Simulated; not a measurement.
# SrEr: from a guess to a relaxed structure

Aim: relax a trial structure of SrEr and see where it ends.

Method: DFT PBE, scalar-relativistic, plane waves, PAW; 4f electrons in the core of a trivalent norm-conserving potential.

## Step 1: The system as given

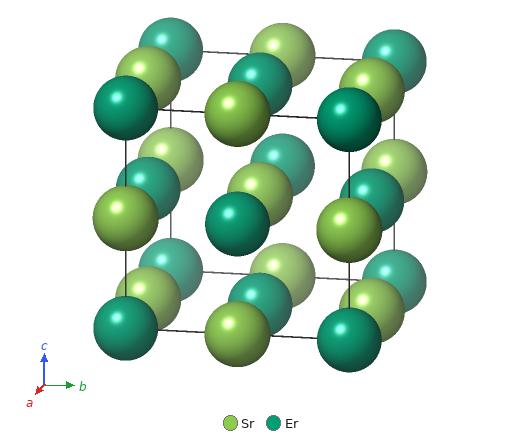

The starting structure, seen slightly off an axis (strontium green, erbium teal). Atoms on the faces are drawn again on the opposite ones. The cell drawn here is the conventional one.

Structure file:

```xyz
2
Lattice="0.0000 3.2257 3.2257 3.2257 0.0000 3.2257 3.2257 3.2257 0.0000" Properties=species:S:1:pos:R:3 pbc="T T T"
Sr    3.2257    3.2257    3.2257
Er    0.0000    0.0000    0.0000
```

A structure generator made this guess: random cell by space group and Wyckoff sites (Fm-3m, No. 225). Lengths come from tabulated atomic sizes and are only a guess.

## Step 2: A first look at the guess

input.yaml reads:

```yaml
crystal:
  lattice:
    - [0.0, 3.22570274, 3.22570274]
    - [3.22570274, 0.0, 3.22570274]
    - [3.22570274, 3.22570274, 0.0]
  atoms:
    - { symbol: Sr, position: [0.5, 0.5, 0.5] }
    - { symbol: Er, position: [0.0, 0.0, 0.0] }
basis:
  ecutwfc: 770
kpoints:
  mp_grid: { grid: [6, 6, 6] }
hamiltonian:
  xc: pbe
  pseudopotentials:
    kind: paw
    paw: { Er: "pseudopotentials/pbe/nc/lanthanide_3plus/Er.nc.paw" }
scf:
  occupations: { method: gaussian, width: 0.1 }
  lower_state_search: "off"
output:
  forces: true
  stress: true
  eigenvalues: true
```

The run is started by

```
$ dft run input.yaml --threads 1 --pin off --max-ram 2560MiB --backend cpu --events-out ev --progress --plain --runs-dir out
```

The program printed, shortened:

```text
[...]
SCF converged after 7 iterations
Free energy (F): -4770.567337 eV
[...]
E sigma→0 (E₀):  -4770.557749 eV
Entropy (-TS):   -0.019175 eV (-9.588 meV/atom)
Fermi energy:    9.210878 eV
[...]
--- Forces (eV/Å), atoms counted from 1 ---
  atom   1  Sr    -0.00000000     0.00000000    -0.00000000
  atom   2  Er    -0.00000000    -0.00000000    -0.00000000
[...]
--- Stress (GPa, compression-positive) ---
        5.530994      -0.000000       0.000000
       -0.000000       5.530994       0.000000
        0.000000       0.000000       5.530994
  P = ⅓ Tr σ = 5.5310 GPa (55.310 kbar)
--- Band table (eV; the first three rows and the last of 16) ---
  k-point 0: bands = ["-42.7037", "-26.2997", "-16.5281", "-16.5281", "-16.5281", "-8.3680", "-8.3680", "-8.3680", "4.5574", "8.7058", "8.7058", "8.7058", "8.8952", "8.8952", "14.5982"]
[...]
```

Wall time 3.1 s (1 thread of Arm Neoverse V1, shared host); peak memory 0.35 GiB.

The probe gives pressure 5.5 GPa, largest force 0.00 eV/Å, gap on this mesh none (metal). A guess like this is first relaxed loosely on the coarse mesh.

## Step 3: A loose first relaxation

input.yaml: that of step 2 with these lines changed.

```diff
@@ -24 +24,6 @@
   eigenvalues: true
+relax:
+  adjacent_minimum: "off"
+  f_tol: 0.04
+  max_steps: 70
+  cell: { stress_tol: 0.4 }
```

The run is started by

```
$ dft run input.yaml --threads 1 --pin off --max-ram 2560MiB --backend cpu --events-out ev --progress --plain --runs-dir out
```

The program printed:

```text
Warning: RAYON_NUM_THREADS=1 ignored (pool sized by the plan → 1); use --threads N
Er: read from a norm-conserving record beside PAW files; such a site has no one-centre terms, and under a hybrid no exact exchange with its core (scaled_semilocal), whatever hamiltonian.pseudopotentials.frozen_core_exchange says
Engine: dft, aarch64-unknown-linux-gnu
Pseudopotentials: kind: paw
Pseudopotential: Sr, paw, valence charge 10, recommended cutoff 420 eV (normal), Sr.paw
Pseudopotential: Er, nc, valence charge 11, recommended cutoff 761.918815 eV (normal), <dir>
Functional definition: PBE
  parameter kappa = 0.804
  parameter beta = 0.06672455060314922
  exchange = pbe_x(kappa = kappa, mu = beta*pi^2/3)
  correlation = pbe_c(beta = beta)
Crystal: 2 atoms, lattice volume = 67.128 Å³
Basis set: ecut = 770 eV, 3287 PW (Γ), exchange–correlation on 90×90×90 points (8 copies of the dense FFT grid, shifted against one another)
Bands: 15, of which v1, the nominal top of the filled ones, is band 11 counted from 1 (10 counted from 0)
Symmetry: 48 space group operations
Space group: Fm-3m (ITA 225), of the structure as read, at distance tolerance 4.1e-5 Å
k-points: 16 of 216
Non-local potential: Sr, projectors of the file, l = 0: 3, l = 1: 2, l = 2: 2
Non-local potential: Er, projectors of the file, l = 0: 2, l = 1: 2, l = 2: 2, l = 3: 1
PAW form: soft (Blöchl's): semilocal exchange-correlation on the pseudo side does not see the compensation charge
PAW one-centre angular grid: Sr, 110 points (default); XC on 64 Gauss nodes
Initial density: superposition of atomic densities (chi_scale 0.1, normalization cell, long waves kept (reshape's long-wave potential 0.00 eV rms))
Initial wavefunctions: pseudopotential atomic-orbital guess
Functional: x = pbe(κ = 0.804, μ = 0.2195149727645171), c = pbe(β = 0.06672455060314922)
SCF iter   1: F=—  HF=-4770.773949 eV  |F-HF|=—  |Δ(HF+E_count)|=         —  Δρ=1.84e-2  dr2=5.52e-1  ethr=3.10e-3  ⟨swp⟩=6.3  Hψ=1528  notcnv=0
preconditioner: auto → Kerker (q_TF=auto, 2.248 Å⁻¹)  [metal: Δε(μ)=0.031 eV  Ē_g=2.920 eV  σ=0.100 eV  W_gap=0.17  n_scr=14 (ndim 8)  ℏωp=10.1 eV  f_vac=0.000  D(μ)=4.21/eV (n_scr^D=50)]
SCF iter   2: F=—  HF=-4770.643982 eV  |F-HF|=—  |Δ(HF+E_count)|=   1.30e-1  Δρ=1.16e-2  dr2=2.23e-1  ethr=2.63e-3  ⟨swp⟩=2.8  Hψ=438  notcnv=0  defer=2
SCF iter   3: F=—  HF=-4770.567514 eV  |F-HF|=—  |Δ(HF+E_count)|=   7.65e-2  Δρ=2.09e-3  dr2=2.60e-3  ethr=1.06e-3  ⟨swp⟩=3.5  Hψ=502  notcnv=0  defer=3
SCF iter   4: F=—  HF=-4770.567322 eV  |F-HF|=—  |Δ(HF+E_count)|=   1.91e-4  Δρ=4.77e-4  dr2=2.39e-4  ethr=1.24e-5  ⟨swp⟩=2.0  Hψ=406  notcnv=0  defer=3
SCF iter   5: F=—  HF=-4770.567276 eV  |F-HF|=—  |Δ(HF+E_count)|=   4.67e-5  Δρ=1.05e-4  dr2=1.13e-5  ethr=1.14e-6  ⟨swp⟩=2.5  Hψ=371  notcnv=0  defer=3
SCF iter   6: F=—  HF=-4770.567336 eV  |F-HF|=—  |Δ(HF+E_count)|=   6.09e-5  Δρ=1.68e-5  dr2=1.58e-7  ethr=5.36e-8  ⟨swp⟩=2.0  Hψ=292  notcnv=0  defer=3
SCF iter   7: F=-4770.567337 eV  HF=-4770.567337 eV  |F-HF|=3.43e-9  |Δ(HF+E_count)|=   5.48e-8  Δρ=3.42e-6  dr2=1.18e-8  ethr=4.76e-10  ⟨swp⟩=9.3  Hψ=1393  notcnv=0
SCF 1 converged in 7 iterations: F = -4770.567337 eV  dr2 = 1.18e-8
relax step   1: F+E_penalty+E_count = -4770.56733651 eV  Δ(F+E_penalty+E_count) = +0.000e0 eV  max|allowed force component| = 1.630e-29 eV/Å  Δτ_max = 0.0000 Å  P = +5.531 GPa  Ω = 67.128 Å³  (7 SCF iters, dr2 threshold 1.00e-7 eV, accepted)
Crystal: 2 atoms, lattice volume = 77.432 Å³
Basis set: ecut = 770 eV, 3719 PW (Γ), exchange–correlation on 90×90×90 points (8 copies of the dense FFT grid, shifted against one another)
Initial density: handed on by an earlier stage of this run
Initial wavefunctions: those handed on with the density
iter 1 solved again at ethr=3.02e-5 eV; its pass at ethr=3.10e-3 eV (dr2=6.35e-3 eV) is discarded
SCF iter   1: F=—  HF=-4770.796436 eV  |F-HF|=—  |Δ(HF+E_count)|=         —  Δρ=3.15e-3  dr2=6.67e-3  ethr=3.02e-5  ⟨swp⟩=1.4  Hψ=1876  notcnv=0
preconditioner: auto → Kerker (q_TF=auto, 2.195 Å⁻¹)  [metal: Δε(μ)=0.034 eV  Ē_g=2.496 eV  σ=0.100 eV  W_gap=0.18  n_scr=14 (ndim 8)  ℏωp=9.4 eV  f_vac=0.000  D(μ)=3.64/eV (n_scr^D=26)]
SCF iter   2: F=—  HF=-4770.795360 eV  |F-HF|=—  |Δ(HF+E_count)|=   1.08e-3  Δρ=1.73e-3  dr2=2.14e-3  ethr=3.02e-5  ⟨swp⟩=1.4  Hψ=263  notcnv=0
SCF iter   3: F=—  HF=-4770.795056 eV  |F-HF|=—  |Δ(HF+E_count)|=   3.05e-4  Δρ=2.15e-4  dr2=3.46e-5  ethr=1.02e-5  ⟨swp⟩=2.8  Hψ=422  notcnv=0
SCF iter   4: F=—  HF=-4770.795120 eV  |F-HF|=—  |Δ(HF+E_count)|=   6.43e-5  Δρ=6.66e-5  dr2=2.89e-6  ethr=1.65e-7  ⟨swp⟩=2.2  Hψ=417  notcnv=0
SCF iter   5: F=-4770.795120 eV  HF=-4770.795120 eV  |F-HF|=3.73e-9  |Δ(HF+E_count)|=  1.46e-10  Δρ=9.51e-6  dr2=9.65e-8  ethr=9.52e-10  ⟨swp⟩=5.8  Hψ=1459  notcnv=0
SCF 2 converged in 5 iterations: F = -4770.795120 eV  dr2 = 9.65e-8
relax step   2: F+E_penalty+E_count = -4770.79512005 eV  Δ(F+E_penalty+E_count) = -2.278e-1 eV  max|allowed force component| = 9.302e-30 eV/Å  Δτ_max = 0.0000 Å  P = +1.871 GPa  Ω = 77.432 Å³  energy of the carried Pulay correction = -1.856e-4 eV  (5 SCF iters, dr2 threshold 2.00e-7 eV, accepted)
Crystal: 2 atoms, lattice volume = 84.005 Å³
Basis set: ecut = 770 eV, 4015 PW (Γ), exchange–correlation on 90×90×90 points (8 copies of the dense FFT grid, shifted against one another)
iter 1 solved again at ethr=3.95e-6 eV; its pass at ethr=3.10e-3 eV (dr2=8.29e-4 eV) is discarded
SCF iter   1: F=—  HF=-4770.838236 eV  |F-HF|=—  |Δ(HF+E_count)|=         —  Δρ=1.43e-3  dr2=1.21e-3  ethr=3.95e-6  ⟨swp⟩=3.0  Hψ=1993  notcnv=0
eigensolver tolerance schedule calibrated: the retry pair's looser diagonalisation under-reported the residual by θ = 0.32 (0.11/decade); ethr = c·dr2/N_el runs at the constant in force after the calibration composes with the one it found (an armed cap, an earlier calibration), c = 8.4e-2
preconditioner: auto → Kerker (q_TF=auto, 2.165 Å⁻¹)  [metal: Δε(μ)=0.084 eV  Ē_g=2.404 eV  σ=0.100 eV  W_gap=0.45  n_scr=14 (ndim 8)  ℏωp=9.1 eV  f_vac=0.000  D(μ)=3.50/eV (n_scr^D=26)]
SCF iter   2: F=—  HF=-4770.838204 eV  |F-HF|=—  |Δ(HF+E_count)|=   3.22e-5  Δρ=8.14e-4  dr2=4.23e-4  ethr=3.95e-6  ⟨swp⟩=1.2  Hψ=251  notcnv=0
SCF iter   3: F=—  HF=-4770.838242 eV  |F-HF|=—  |Δ(HF+E_count)|=   3.83e-5  Δρ=1.13e-4  dr2=1.88e-5  ethr=1.69e-6  ⟨swp⟩=3.0  Hψ=422  notcnv=0
SCF iter   4: F=—  HF=-4770.838305 eV  |F-HF|=—  |Δ(HF+E_count)|=   6.26e-5  Δρ=1.50e-5  dr2=3.56e-7  ethr=7.53e-8  ⟨swp⟩=2.1  Hψ=330  notcnv=0
SCF iter   5: F=-4770.838305 eV  HF=-4770.838305 eV  |F-HF|=3.37e-9  |Δ(HF+E_count)|=   9.26e-8  Δρ=4.99e-6  dr2=1.80e-8  ethr=7.99e-10  ⟨swp⟩=7.4  Hψ=1250  notcnv=0
SCF 3 converged in 5 iterations: F = -4770.838305 eV  dr2 = 1.80e-8
relax step   3: F+E_penalty+E_count = -4770.83830493 eV  Δ(F+E_penalty+E_count) = -4.318e-2 eV  max|allowed force component| = 8.086e-30 eV/Å  Δτ_max = 0.0000 Å  P = +0.305 GPa  Ω = 84.005 Å³  energy of the carried Pulay correction = -2.909e-4 eV  (5 SCF iters, dr2 threshold 2.00e-7 eV, accepted)
Initial wavefunctions: pseudopotential atomic-orbital guess (no wavefunctions were taken with the density)
iter 1 solved again at ethr=7.63e-8 eV; its pass at ethr=3.10e-3 eV (dr2=1.60e-5 eV) is discarded
SCF iter   1: F=—  HF=-4770.842240 eV  |F-HF|=—  |Δ(HF+E_count)|=         —  Δρ=3.00e-4  dr2=4.55e-6  ethr=7.63e-8  ⟨swp⟩=4.3  Hψ=2450  notcnv=0
preconditioner: auto → Kerker (q_TF=auto, 2.165 Å⁻¹)  [metal: Δε(μ)=0.086 eV  Ē_g=2.407 eV  σ=0.100 eV  W_gap=0.46  n_scr=14 (ndim 8)  ℏωp=9.1 eV  f_vac=0.000  D(μ)=3.51/eV (n_scr^D=26)]
SCF iter   2: F=—  HF=-4770.842257 eV  |F-HF|=—  |Δ(HF+E_count)|=   1.67e-5  Δρ=1.55e-4  dr2=1.21e-6  ethr=2.17e-8  ⟨swp⟩=2.1  Hψ=410  notcnv=0
SCF iter   3: F=—  HF=-4770.842208 eV  |F-HF|=—  |Δ(HF+E_count)|=   4.82e-5  Δρ=2.81e-6  dr2=4.63e-9  ethr=5.76e-9  ⟨swp⟩=2.0  Hψ=412  notcnv=0
SCF iter   4: F=-4770.842208 eV  HF=-4770.842208 eV  |F-HF|=1.71e-10  |Δ(HF+E_count)|=  6.05e-10  Δρ=4.70e-7  dr2=3.71e-10  ethr=6.10e-12  ⟨swp⟩=7.1  Hψ=1133  notcnv=0
SCF 4 converged in 4 iterations: F = -4770.842208 eV  dr2 = 3.71e-10
relax step   4: F+E_penalty+E_count = -4770.84220849 eV  Δ(F+E_penalty+E_count) = -3.904e-3 eV  max|allowed force component| = 1.271e-29 eV/Å  Δτ_max = 0.0000 Å  P = +0.405 GPa  Ω = 84.005 Å³  stress off target by 4.05e-1 GPa  SCF on the basis re-selected at this cell (its energy is not comparable with the rows above)  (4 SCF iters)
basis re-selected at this cell: Δ(F+E_penalty+E_count) = -3.904e-3 eV, ΔP = +0.100 GPa vs the last step (what re-selecting the basis moved, of the pressure what is left beyond the Pulay correction that the steps carried, after the strain that the cell walked since its last selection, with what the two solves' SCF thresholds leave and, on support functions, any second-order correction that the steps lacked; it is no measure of the basis error at this ecutwfc). This SCF's stress stands 4.05e-1 GPa from its target on what of the cell is left free (relax.cell.stress_tol is 4.00e-1 GPa) and its largest allowed force component is 1.27e-29 eV/Å (relax.f_tol is 4.00e-2 eV/Å): not within both, so this SCF does not close the relaxation
Crystal: 2 atoms, lattice volume = 85.882 Å³
Basis set: ecut = 770 eV, 4279 PW (Γ), exchange–correlation on 90×90×90 points (8 copies of the dense FFT grid, shifted against one another)
iter 1 solved again at ethr=2.98e-7 eV; its pass at ethr=3.10e-3 eV (dr2=6.26e-5 eV) is discarded
SCF iter   1: F=—  HF=-4770.844784 eV  |F-HF|=—  |Δ(HF+E_count)|=         —  Δρ=3.45e-4  dr2=8.25e-5  ethr=2.98e-7  ⟨swp⟩=3.1  Hψ=1938  notcnv=0
preconditioner: auto → Kerker (q_TF=auto, 2.157 Å⁻¹)  [metal: Δε(μ)=0.075 eV  Ē_g=2.374 eV  σ=0.100 eV  W_gap=0.41  n_scr=14 (ndim 8)  ℏωp=9.0 eV  f_vac=0.000  D(μ)=3.45/eV (n_scr^D=26)]
SCF iter   2: F=—  HF=-4770.844783 eV  |F-HF|=—  |Δ(HF+E_count)|=   1.53e-6  Δρ=2.03e-4  dr2=3.22e-5  ethr=2.98e-7  ⟨swp⟩=1.2  Hψ=247  notcnv=0
SCF iter   3: F=—  HF=-4770.844785 eV  |F-HF|=—  |Δ(HF+E_count)|=   2.41e-6  Δρ=2.92e-5  dr2=1.31e-6  ethr=1.53e-7  ⟨swp⟩=2.2  Hψ=323  notcnv=0
SCF iter   4: F=-4770.844785 eV  HF=-4770.844785 eV  |F-HF|=4.70e-9  |Δ(HF+E_count)|=   3.62e-8  Δρ=3.33e-6  dr2=4.96e-9  ethr=9.52e-10  ⟨swp⟩=7.8  Hψ=1294  notcnv=0
SCF 5 converged in 4 iterations: F = -4770.844785 eV  dr2 = 4.96e-9
relax step   5: F+E_penalty+E_count = -4770.84478534 eV  Δ(F+E_penalty+E_count) = -2.577e-3 eV  max|allowed force component| = 5.206e-29 eV/Å  Δτ_max = 0.0000 Å  P = +0.045 GPa  Ω = 85.882 Å³  energy of the carried Pulay correction = -3.405e-5 eV  (4 SCF iters, dr2 threshold 2.00e-7 eV, accepted)
iter 1 solved again at ethr=7.69e-8 eV; its pass at ethr=3.10e-3 eV (dr2=1.61e-5 eV) is discarded
SCF iter   1: F=—  HF=-4770.844883 eV  |F-HF|=—  |Δ(HF+E_count)|=         —  Δρ=1.04e-5  dr2=9.31e-9  ethr=7.69e-8  ⟨swp⟩=4.3  Hψ=2447  notcnv=0
preconditioner: auto → Kerker (q_TF=auto, 2.157 Å⁻¹)  [metal: Δε(μ)=0.075 eV  Ē_g=2.375 eV  σ=0.100 eV  W_gap=0.40  n_scr=14 (ndim 8)  ℏωp=9.0 eV  f_vac=0.000  D(μ)=3.45/eV (n_scr^D=26)]
SCF iter   2: F=—  HF=-4770.844822 eV  |F-HF|=—  |Δ(HF+E_count)|=   6.07e-5  Δρ=5.37e-6  dr2=3.70e-9  ethr=4.43e-11  ⟨swp⟩=3.3  Hψ=550  notcnv=0
SCF iter   3: F=-4770.844822 eV  HF=-4770.844822 eV  |F-HF|=7.46e-11  |Δ(HF+E_count)|=   1.05e-8  Δρ=4.26e-7  dr2=2.42e-10  ethr=6.10e-12  ⟨swp⟩=4.9  Hψ=1302  notcnv=0
SCF 6 converged in 3 iterations: F = -4770.844822 eV  dr2 = 2.42e-10
relax step   6: F+E_penalty+E_count = -4770.84482195 eV  Δ(F+E_penalty+E_count) = -3.661e-5 eV  max|allowed force component| = 2.038e-29 eV/Å  Δτ_max = 0.0000 Å  P = +0.046 GPa  Ω = 85.882 Å³  stress off target by 4.59e-2 GPa  SCF on the basis re-selected at this cell (its energy is not comparable with the rows above)  (3 SCF iters)
basis re-selected at this cell: Δ(F+E_penalty+E_count) = -3.661e-5 eV, ΔP = +0.001 GPa vs the last step (what re-selecting the basis moved, of the pressure what is left beyond the Pulay correction that the steps carried, after the strain that the cell walked since its last selection, with what the two solves' SCF thresholds leave and, on support functions, any second-order correction that the steps lacked; it is no measure of the basis error at this ecutwfc). This SCF's stress stands 4.59e-2 GPa from its target on what of the cell is left free (relax.cell.stress_tol is 4.00e-1 GPa) and its largest allowed force component is 2.04e-29 eV/Å (relax.f_tol is 4.00e-2 eV/Å): within both
SCF converged after 3 iterations
Free energy (F): -4770.844822 eV
Harris-Foulkes:  -4770.844822 eV  (|F-HF|=7.46e-11)
Internal energy: -4770.827563 eV  (E = F + TS)
E sigma→0 (E₀):  -4770.836192 eV
Entropy (-TS):   -0.017259 eV (-8.630 meV/atom)
Fermi energy:    6.776598 eV
--- Per-component energies (eV) ---
  E_band       = -305.279724
  E_kinetic    = 543.249997
  E_local      = -1449.580888  (includes V_loc(G=0)·N_el)
  E_nonlocal   = 196.694889
  E_hartree    = 404.964230
  E_xc         = -483.379945
  E_vxc        = -365.012055  (∫ρ·V_xc dr)
  E_paw        = -2694.674514  (= ΣΔE_a)
  E_vpaw       = -40.560327  (= ΣTr[D̂ρ^β])
  E_aug_tail   = -0.000000  (compensation charges beyond the density's cutoff)
  E_ewald      = -1288.101332
  E_smearing   = -0.017259  (= −TS)
  E_closure    = 0.000000  (closes the sum)
  Σ components = -4770.844822   (vs F -4770.844822, Δ=0.00e0)
--- Forces (eV/Å), atoms counted from 1 ---
  atom   1  Sr     0.00000000     0.00000000     0.00000000
  atom   2  Er     0.00000000    -0.00000000     0.00000000
  max |Σ_I F_I| component: 4.34e-29 eV/Å
--- Stress (GPa, compression-positive) ---
        0.045948       0.000000       0.000000
        0.000000       0.045948       0.000000
        0.000000       0.000000       0.045948
  P = ⅓ Tr σ = 0.0459 GPa (0.459 kbar)
--- Band table (eV; the first three rows and the last of 16) ---
  k-point 0: bands = ["-45.6010", "-29.1074", "-19.3585", "-19.3585", "-19.3585", "-11.1380", "-11.1380", "-11.1380", "2.4696", "6.6293", "6.6293", "6.6293", "6.7110", "6.7110", "11.9357"]
  k-point 1: bands = ["-45.6010", "-29.1072", "-19.3603", "-19.3587", "-19.3587", "-11.1530", "-11.1427", "-11.1427", "2.8180", "6.4840", "6.8413", "6.8413", "6.9004", "6.9004", "10.9889"]
  k-point 2: bands = ["-45.6009", "-29.1066", "-19.3639", "-19.3591", "-19.3591", "-11.1827", "-11.1520", "-11.1520", "3.7838", "6.1098", "7.2816", "7.2816", "7.5535", "7.5535", "9.1838"]
  k-point 15: bands = ["-45.6008", "-29.1054", "-19.3697", "-19.3660", "-19.3618", "-11.1695", "-11.1640", "-11.1584", "5.3511", "5.8031", "6.3696", "6.5301", "7.6554", "8.9251", "8.9626"]
--- Relaxed structure (4 steps of the walk, 4 accepted, 2 SCFs on fresh bases) ---
  F+E_penalty+E_count = -4770.84482195 eV   max|allowed force component| = 2.038e-29 eV/Å   (the final SCF, on the basis selected at the relaxed cell)
  cell:  # Å, volume = 85.8824 Å³
    - [-1.2993198683883754e-33, 3.501800321287823, 3.501800321287823]
    - [3.501800321287823, 4.7132191304284215e-34, 3.501800321287823]
    - [3.501800321287823, 3.501800321287823, 1.0063359764968792e-33]
  atoms:
    - { symbol: Sr, position: [0.5000000000000001, 0.5000000000000001, 0.5000000000000001] }
    - { symbol: Er, position: [4.1047701648067624e-35, -3.109674367278838e-35, -4.6023180635750236e-35] }
```

Run time: 18 s. Hardware: 1 thread of Arm Neoverse V1, shared host; peak memory 0.38 GiB.

The steps of the relaxation:

| step | E - E(step 1) (eV/cell) | largest force component (eV/Å) | pressure (GPa) | volume (Å³) |
| --- | --- | --- | --- | --- |
| 1 | 0.0000 | 0.0000 | 5.53 | 67.13 |
| 2 | -0.2278 | 0.0000 | 1.87 | 77.43 |
| 3 | -0.2710 | 0.0000 | 0.30 | 84.00 |
| 4 | -0.2749 | 0.0000 | 0.40 | 84.00 |
| 5 | -0.2774 | 0.0000 | 0.05 | 85.88 |
| 6 | -0.2775 | 0.0000 | 0.05 | 85.88 |

Step 1 is the start. Steps 4, 6 each repeat the geometry before them on a plane-wave basis chosen anew, so the energy can jump there without any move.

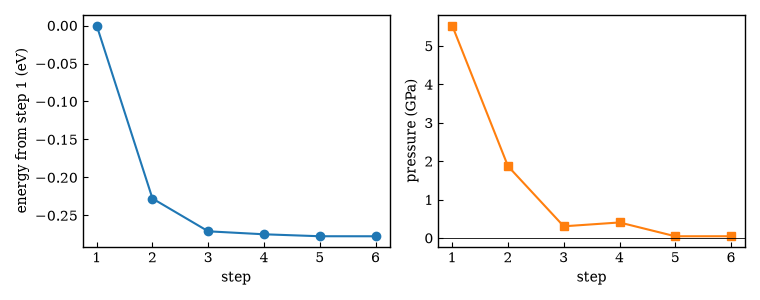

Energy and pressure along the relaxation.

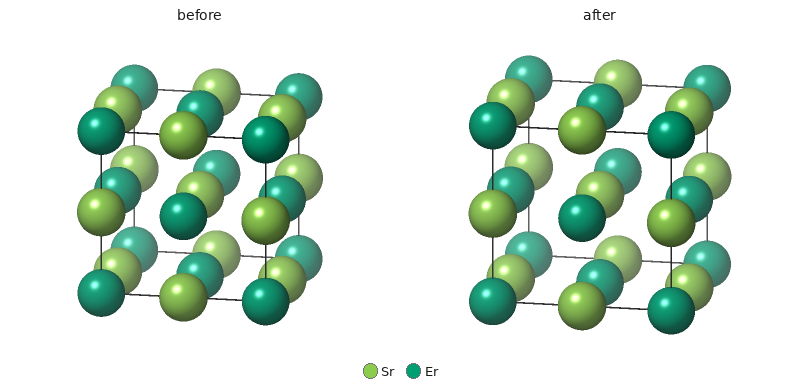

Before and after, at one scale.

Lengths and angles in the start's conventional setting:

|  | before | after | change |
| --- | --- | --- | --- |
| a (Å) | 6.451 | 7.004 | +8.6 % |
| b (Å) | 6.451 | 7.004 | +8.6 % |
| c (Å) | 6.451 | 7.004 | +8.6 % |
| volume (Å³/atom) | 33.56 | 42.94 | +27.9 % |
| shortest distance (Å) | 3.226 | 3.502 | +8.6 % |
| space group (0.01 Å) | Fm-3m | Fm-3m | same |

Forces and stress were held to the start's 48 operations: a distortion of lower symmetry was not tested.

(Part 1 of 2 ends here.)
